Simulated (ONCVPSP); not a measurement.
Pseudopotential generation, with input and output: V

Vanadium (V, Z = 23), core [Ne] 3s2, reference valence 3p6 3d3 4s2, valence charge 11. Computed at this level: ONCV potential, BLYP, scalar-relativistic, made with ONCVPSP 4.0.1.

**Input**
```
# ATOM AND REFERENCE CONFIGURATION
# atsym  z   nc   nv     iexc    psfile
  V 23.00    4    3  -106131      upf
#
#   n    l    f
    1    0    2.00
    2    0    2.00
    2    1    6.00
    3    0    2.00
    3    1    6.00
    3    2    3.00
    4    0    2.00
#
# PSEUDOPOTENTIAL AND OPTIMIZATION
# lmax
    2
#
#   l,   rc,      ep,       ncon, nbas, qcut
    0    2.25    0.00    4    8    2.30
    1    1.10    0.00    3    6    6.60
    2    2.40    0.00    4    9    7.60
#
# LOCAL POTENTIAL
# lloc, lpopt,  rc(5),   dvloc0
    4    5    0.70    0.00
#
# VANDERBILT-KLEINMAN-BYLANDER PROJECTORs
# l, nproj, debl
    0    2    0.80
    1    2    0.70
    2    2    2.10
#
# MODEL CORE CHARGE
# icmod, fcfact, rcfact
    3    3.25    1.35
#
# LOG DERIVATIVE ANALYSIS
# epsh1, epsh2, depsh
   -3.00    5.00    0.02
#
# OUTPUT GRID
# rlmax, drl
    6.00    0.01
#
# TEST CONFIGURATIONS
# ncnf
    4
# nvcnf
#   n    l    f
    3
    3    1    6.00
    3    2    3.00
    4    0    1.00
#
    3
    3    1    6.00
    3    2    3.00
    4    0    0.00
#
    3
    3    1    6.00
    3    2    2.00
    4    0    0.00
#
    4
    3    1    6.00
    3    2    3.00
    4    0    0.00
    4    1    2.00
#
```

Command:
```bash
oncvpsp.x < V.dat > V.out
```

**Log (extracts)**
```
ONCVPSP  (Optimized Norm-Conservinng Vanderbilt PSeudopotential)
scalar-relativistic version 4.0.1

#   n    l    f        energy (Ha)
    1    0    2.00    -1.9722174E+02
    2    0    2.00    -2.2144958E+01
    2    1    6.00    -1.8496769E+01
    3    0    2.00    -2.5702084E+00
    3    1    6.00    -1.6103488E+00
    3    2    3.00    -1.8547959E-01
    4    0    2.00    -1.6856140E-01

Reference configufation results
  iterations    35
  all-electron total energy (Ha)   -9.49288032D+02

Begin loop to  construct optimized pseudo wave functions
and semi-local pseudopoentials for all angular momenta

   Wellstate for l =  0  n =  5
     eigenvalue =   0.6314
     asymptotic potential =   1.1314
     half-point radius =  4.7811

Calculating optimized projector #   1

 for l=   0

    Fraction of norm inside rc  0.190164
    Optimizing pswf for qcut=   2.30 a_B^-1,  ecut=   2.64 Ha
    Residual kinetic energy error=  2.07D-03 Ha

    Energy error per electron        Cutoff
         Ha          eV             Ha
         0.01000     0.27211        1.69
         0.00100     0.02721        3.08
         0.00010     0.00272       11.47
         0.00001     0.00027       24.26

Calculating optimized projector #   2

 for l=   0

    Fraction of norm inside rc  0.211140
    Optimizing pswf for qcut=   2.30 a_B^-1,  ecut=   2.64 Ha
    Residual kinetic energy error=  1.97D-02 Ha

    Energy error per electron        Cutoff
         Ha          eV             Ha
         0.01000     0.27211        3.45
         0.00100     0.02721       33.35
         0.00010     0.00272       45.95
         0.00001     0.00027       57.04

WARNING wellstate: negative energy specified for n= 4 l=  1
WARNING scattering state with energy  0.25000000
WARNING will be used for the first projector

   Wellstate for l =  1  n =  4
     eigenvalue =   0.2500
     asymptotic potential =   0.7500
     half-point radius =  3.5883

Calculating optimized projector #   1

 for l=   1

    Fraction of norm inside rc  0.636484
    Optimizing pswf for qcut=   6.61 a_B^-1,  ecut=  21.87 Ha
    Residual kinetic energy error=  8.30D-04 Ha

    Energy error per electron        Cutoff
         Ha          eV             Ha
         0.01000     0.27211       16.90
         0.00100     0.02721       21.55
         0.00010     0.00272       37.05
         0.00001     0.00027       69.35

Calculating optimized projector #   2

 for l=   1

    Fraction of norm inside rc  0.063266
    Optimizing pswf for qcut=   6.61 a_B^-1,  ecut=  21.87 Ha
    Residual kinetic energy error=  2.56D-04 Ha

    Energy error per electron        Cutoff
         Ha          eV             Ha
         0.01000     0.27211       13.88
         0.00100     0.02721       19.09
         0.00010     0.00272       23.99
         0.00001     0.00027       55.37

   Wellstate for l =  2  n =  5
     eigenvalue =   1.9145
     asymptotic potential =   2.4145
     half-point radius =  3.7531

Calculating optimized projector #   1

 for l=   2

    Fraction of norm inside rc  0.877161
    Optimizing pswf for qcut=   7.60 a_B^-1,  ecut=  28.91 Ha
    Residual kinetic energy error=  6.98D-08 Ha

    Energy error per electron        Cutoff
         Ha          eV             Ha
         0.01000     0.27211       16.00
         0.00100     0.02721       19.38
         0.00010     0.00272       22.23
         0.00001     0.00027       24.65

Calculating optimized projector #   2

 for l=   2

    Fraction of norm inside rc  0.350898
    Optimizing pswf for qcut=   7.60 a_B^-1,  ecut=  28.91 Ha
    Residual kinetic energy error=  2.44D-06 Ha

    Energy error per electron        Cutoff
         Ha          eV             Ha
         0.01000     0.27211       18.82
         0.00100     0.02721       22.44
         0.00010     0.00272       25.23
         0.00001     0.00027       27.40

Construct Vanderbilt / Kleinmman-Bylander projectors

B matrix Hermiticity error, ll=   0
   1   2    2.5530E-05

  Orthonormal projector coefficients  1.0992E+01  1.4824E+00

B matrix Hermiticity error, ll=   1
   1   2    1.7857E-04

  Orthonormal projector coefficients  1.0129E+01  1.2872E+00

B matrix Hermiticity error, ll=   2
   1   2   -1.1143E-04

  Orthonormal projector coefficients -5.9722E+00 -1.6808E+00

Model core correction analysis
  based on d2Exc/dn_idn_j

d2excae - all-electron derivatives

   -3.569804D-02   -2.500662D-02   -3.050294D-03
   -2.500694D-02   -2.224741D-02   -8.395554D-03
   -3.049993D-03   -8.393839D-03   -2.510985D-02

d2excps - pseudofunction derivatives with no core correction

   -4.533764D-02   -2.759967D-02   -2.739549D-03
   -2.759976D-02   -2.860855D-02   -9.070261D-03
   -2.739224D-03   -9.068590D-03   -2.536344D-02

rms 2nd derivative error    4.055185E-03

rmatch, rhocmatch    0.5539   14.2192

Teter function model core charge with specified parameters

d2excps - pseudofunction derivatives with core correction

   -4.225868D-02   -2.767181D-02   -2.731695D-03
   -2.767196D-02   -2.860898D-02   -9.070146D-03
   -2.731369D-03   -9.068473D-03   -2.536418D-02

rms 2nd derivative error    3.314867E-03

Pseudoatom total energy  -46.790131

Diagnostic tests using Vanderbilt-Kleinman-Bylander pseudopotentials
  1 or more projectors used as specified by nproj input data

   l    rcore       rmatch      e in        delta e   norm test  slope test

   0   2.2591389   2.3277313  -0.1685614  -0.0000000   1.0000133   1.0000092
   0   2.2591389   2.3277313   0.6314386   0.0000029   1.0000995   1.0000995

   1   1.1020093   1.1354687  -1.6103488  -0.0000048   1.0001213   1.0001743
   1   1.1020093   1.1354687   0.2500000   0.0000117   1.0002931   1.0002931

   2   2.4127967   2.4860544  -0.1854796  -0.0000004   1.0000567   1.0000611
   2   2.4127967   2.4860544   1.9145204   0.0000075   1.0000824   1.0000824

 Testing for bound ghosts
   n   l    E NL Schr. Eq   E Basis Diag.   E Cutoff

       0                       -6.229104     50.89  WARNING - GHOST(-)
   1   0       -0.168561       -0.157896     50.89

   2   1       -1.610354       -1.608363    126.91

   3   2       -0.185480       -0.185222     76.23

 Testing for highly-localized positive-energy ghosts
       l    <radius>/rc     E Basis Diag.   E Cutoff

Test configuration 0

   n   l     f        eae           eps        diff
   1   0  2.0000 -197.22174182
   2   0  2.0000  -22.14495795
   2   1  6.0000  -18.49676902
   3   0  2.0000   -2.57020841
   3   1  6.0000   -1.61034878   -1.61035362   -4.85D-06
   3   2  3.0000   -0.18547959   -0.18548000   -4.12D-07
   4   0  2.0000   -0.16856140   -0.16856143   -3.18D-08

    Total energies and differences
      AE_ref= -9.49288032D+02  AE_tst= -9.49288032D+02  dif=  0.00D+00
      PS_ref= -4.67901310D+01  PS_tst= -4.67901310D+01  dif=  6.39D-14
      PSP excitation error= -6.39D-14

Test configuration 1

   n   l     f        eae           eps        diff
   1   0  2.0000 -197.50708677
   2   0  2.0000  -22.42440080
   2   1  6.0000  -18.77672229
   3   0  2.0000   -2.85187196
   3   1  6.0000   -1.89218745   -1.89026090    1.93D-03
   3   2  3.0000   -0.46214084   -0.46205142    8.94D-05
   4   0  1.0000   -0.40224506   -0.40219844    4.66D-05

    Total energies and differences
      AE_ref= -9.49288032D+02  AE_tst= -9.49005452D+02  dif=  2.83D-01
      PS_ref= -4.67901310D+01  PS_tst= -4.65075450D+01  dif=  2.83D-01
      PSP excitation error= -5.48D-06

Test configuration 2

   n   l     f        eae           eps        diff
   1   0  2.0000 -197.84595111
   2   0  2.0000  -22.75487408
   2   1  6.0000  -19.10791593
   3   0  2.0000   -3.18289357
   3   1  6.0000   -2.22276070   -2.21756048    5.20D-03
   3   2  3.0000   -0.78392447   -0.78296531    9.59D-04

    Total energies and differences
      AE_ref= -9.49288032D+02  AE_tst= -9.48474486D+02  dif=  8.14D-01
      PS_ref= -4.67901310D+01  PS_tst= -4.59766905D+01  dif=  8.13D-01
      PSP excitation error=  1.06D-04

Test configuration 3

   n   l     f        eae           eps        diff
   1   0  2.0000 -198.49795671
   2   0  2.0000  -23.43460004
   2   1  6.0000  -19.78520218
   3   0  2.0000   -3.80638672
   3   1  6.0000   -2.83528928   -2.81567040    1.96D-02
   3   2  2.0000   -1.35745462   -1.33105058    2.64D-02

    Total energies and differences
      AE_ref= -9.49288032D+02  AE_tst= -9.47412627D+02  dif=  1.88D+00
      PS_ref= -4.67901310D+01  PS_tst= -4.49262951D+01  dif=  1.86D+00
      PSP excitation error=  1.16D-02

Test configuration 4

   n   l     f        eae           eps        diff
   1   0  2.0000 -197.32218834
   2   0  2.0000  -22.24085199
   2   1  6.0000  -18.59285155
   3   0  2.0000   -2.66930504
   3   1  6.0000   -1.70935435   -1.70282421    6.53D-03
   3   2  3.0000   -0.27860669   -0.27699599    1.61D-03
   4   1  2.0000   -0.09113534   -0.09112232    1.30D-05

    Total energies and differences
      AE_ref= -9.49288032D+02  AE_tst= -9.49032405D+02  dif=  2.56D-01
      PS_ref= -4.67901310D+01  PS_tst= -4.65340637D+01  dif=  2.56D-01
      PSP excitation error= -4.40D-04
```

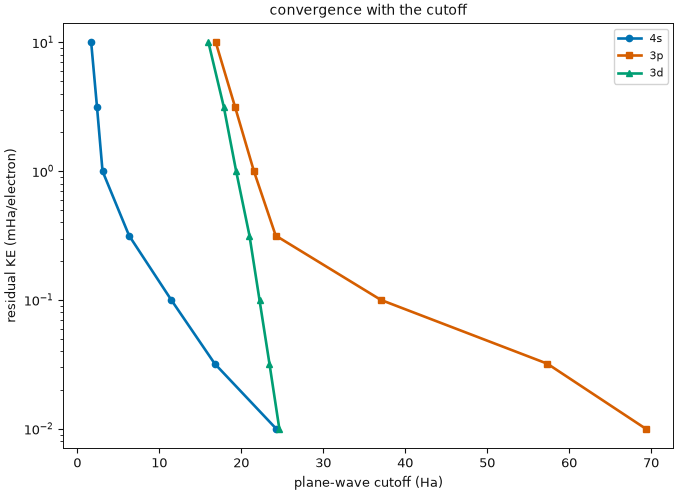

Residual kinetic energy of the pseudo-waves (the first of each channel, and further valence shells) beyond the plane-wave cutoff, as the generator prints it.

- Cutoffs for the occupied states: 22 Ha for 1 mHa and 37 Ha for 0.1 mHa per electron. The first is set by 3p.
- Cutoffs for 1 mHa per electron: 3p: 22 Ha; 3d: 19 Ha; 4s: 3.1 Ha. The potential isn't sound: its ghost test gives GHOST(-) flagged for s at -169.5 eV; no localised positive-energy state flagged.

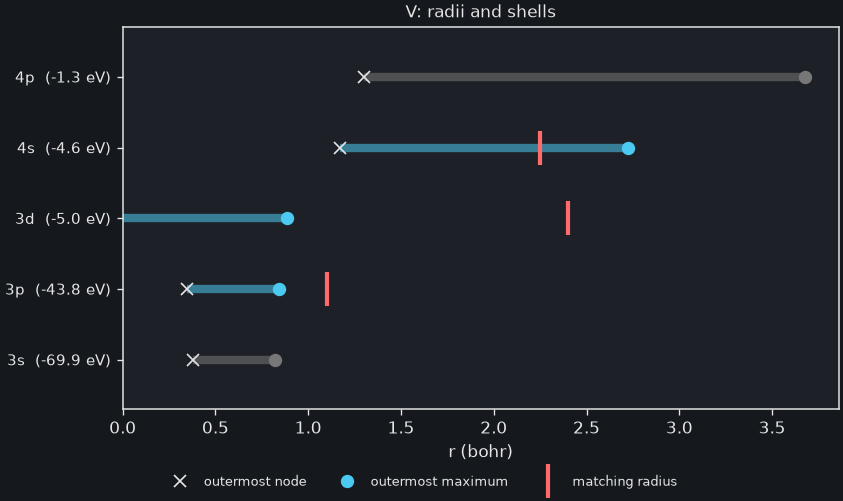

Outer shells of the all-electron reference atom: each bar runs from the outermost node (or the nucleus) to the outermost maximum of u(r); the tick is the radius chosen for the pseudo-wave. Shells without a tick have no pseudo-wave of their own. Levels, nodes and maxima are from ld1.x, scalar-relativistic.

- Radii against the shells: 3p: 1.10 bohr, outside the maximum; 3d: 2.40 bohr, outside the maximum; 4s: 2.25 bohr, between node and maximum.

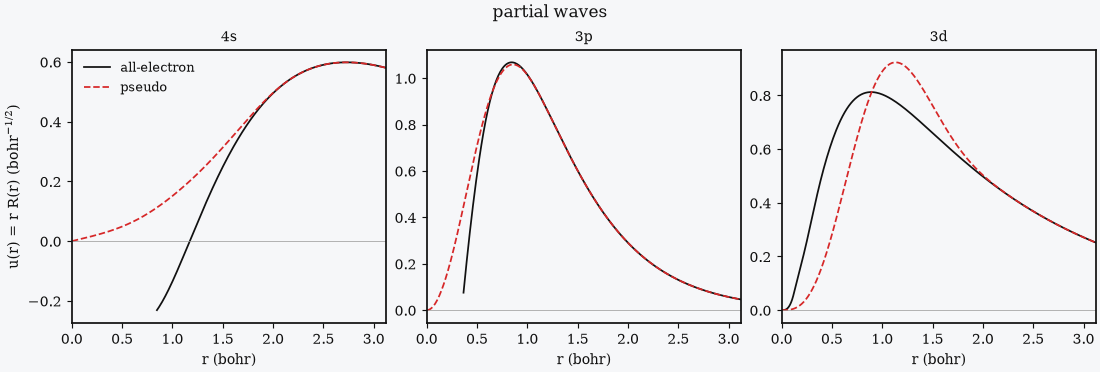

Partial waves u(r) = r R(r), all-electron (solid) and pseudo (dashed). The innermost oscillations of some all-electron curves aren't drawn. Reference configuration 3p6 3d3 4s2.

- Matching radii: 4s at 2.25 bohr; 3p at 1.10 bohr; 3d at 2.40 bohr. The curves merge smoothly, so the plot gives these only roughly.
- Nodes of the pseudo-waves: 4s has no node; 3p has no node; 3d has no node.

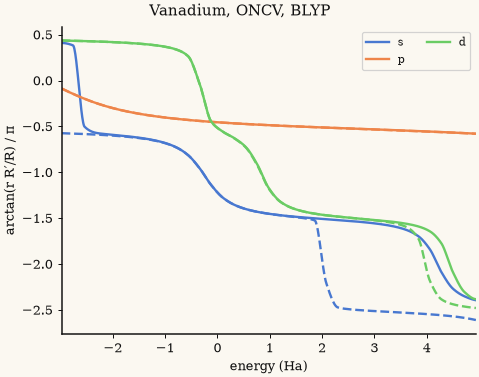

Unwrapped phase arctan(r R′/R) in units of π against energy, all-electron (solid) and pseudo (dashed); the pseudo phase is matched to the all-electron one at the reference energy. Here R(r) is the radial function. A near-vertical step is a level narrower than the spacing of the points behind the curves. Not drawn: f: not judged.

- Ghost states: Going away from the reference energies, the phases part by more than π/2 in: s at about 2.0 Ha (above its reference energy, pseudo phase lower); s at about -2.6 Ha (below its reference energy, pseudo phase lower, at the 3s core level, which only the all-electron atom has); d at about 4.0 Ha (above its reference energy, pseudo phase lower). Such a step is either a state that only one of the two atoms has or an ordinary level shifted in energy. The separate test gives: GHOST(-) flagged for s at -169.5 eV; no localised positive-energy state flagged. The bound ghosts lie below the range of the plot.
- Range over which the phases agree within 0.05 rad: s: between about -2.3 and 1.8 Ha; p: over the whole range drawn; d: up to about 3.4 Ha.

**Results in brief**

- outcome: generated, with a ghost state
- cutoffs needed: 22 Ha and 37 Ha (the cutoffs at which the residual kinetic energy of the hardest occupied pseudo-wave falls to 1 and 0.1 mHa per electron)
- ghost test: GHOST(-) flagged for s at -169.5 eV; no localised positive-energy state flagged
- largest excitation error: +316 meV (all-electron minus pseudo) for 3p6 3d2 4s0, out of 4 test configurations
- rms error of d²Exc/dni dnj: 4.06 mHa without and 3.31 mHa with the model core
- range over which the phases arctan(r R′/R) at the test radius agree within 0.05 rad (a looser test near the poles than one of phase shifts): s: between about -2.3 and 1.8 Ha; p: over the whole range computed; d: up to about 3.4 Ha; f: not judged, local potential alone
- hardware: 1 CPU thread, shared host
- wall time: 3.3 s

**Remarks**

The potential has a bound ghost state, so it can't be used as it stands. An excitation error of 316 meV in its own tests makes this a poorly transferable potential. Warnings of the program, in the generation or the tests: wellstate: negative energy specified for n= 4 l= 1.
